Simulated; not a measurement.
```sh
dft run in.yaml --threads 8 --pin off --events-out ev --progress --plain --max-ram 19148MiB
```

```yaml
crystal:
  periodic: [false, false, false]
  atoms:
    - {symbol: Al, position_ang: [-1.436703, -0.936047, -0.101887]}
    - {symbol: C, position_ang: [0.359385, 0.872720, -0.199713]}
    - {symbol: C, position_ang: [1.765815, 0.635417, 0.308514]}
    - {symbol: N, position_ang: [-2.654597, -0.032837, -0.808723]}
    - {symbol: H, position_ang: [0.128327, 0.208675, -1.052620]}
    - {symbol: O, position_ang: [-0.289321, -1.951280, 0.621360]}
    - {symbol: H, position_ang: [0.188575, 1.870544, -0.605297]}
    - {symbol: H, position_ang: [-0.376112, 0.802258, 0.622307]}
    - {symbol: H, position_ang: [2.494524, 0.770439, -0.492933]}
    - {symbol: H, position_ang: [1.871241, -0.376753, 0.700089]}
    - {symbol: H, position_ang: [2.012734, 1.338626, 1.106066]}
    - {symbol: H, position_ang: [-3.598001, -0.349842, -0.985400]}
    - {symbol: H, position_ang: [-0.465967, -2.851918, 0.888337]}
basis:
  gaussian: {orbitals: def2-TZVPP}
hamiltonian: {xc: pbe, dispersion: d4}
```

Work out the structure from the coordinates.

The species is C2H8AlNO. Judged by distances it falls into 2 fragments: AlH2NO, C2H6. The point group is Cs. Coordination: 1 Al linear; 2 C tetrahedral; 1 N bent; 1 O bent.

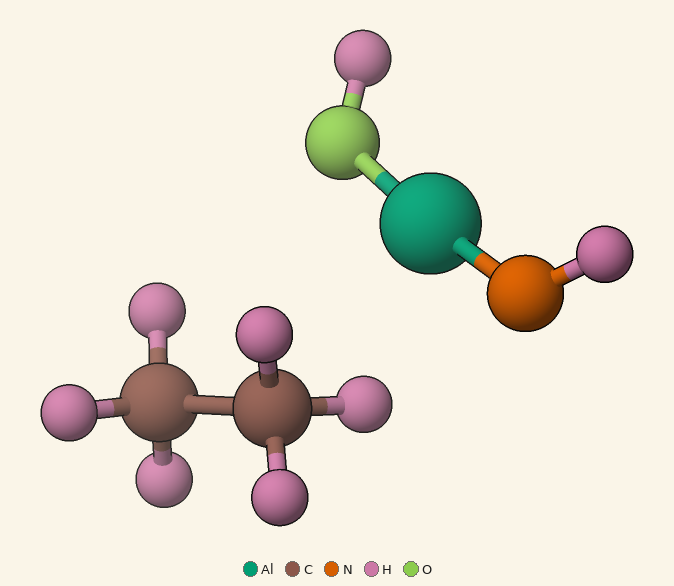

Time and hardware: the PBE-D4/def2-TZVPP run behind this (13 atoms in its input) needed 2.1 s on 8 threads of virtual AMD Turin. The host was shared, so the time is rough. The program was a development build.
